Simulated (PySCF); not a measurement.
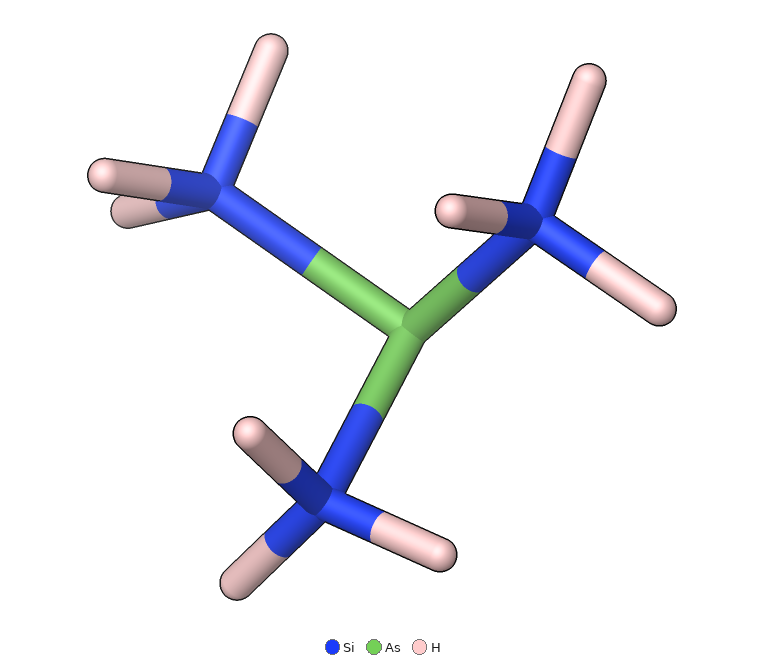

The picture shows a molecular structure as a stick model.

Geometry: a frame of a GFN2-xTB molecular-dynamics simulation, not a minimum.

What does the picture show?

It has 13 atoms: 1 arsenic, 9 hydrogen and 3 silicon (AsH9Si3). As SMILES it reads `[SiH3][As]([SiH3])[SiH3]`. It has no ring. Among its groups: Si–H bond. Coordination, clear cases only: 1 Si tetrahedral; 1 As trigonal pyramidal.

Time and hardware: the PBE0/pcSseg-1 NMR shielding run behind this (13 atoms in its input) took 45 s (wall time) on one thread (processor not recorded).
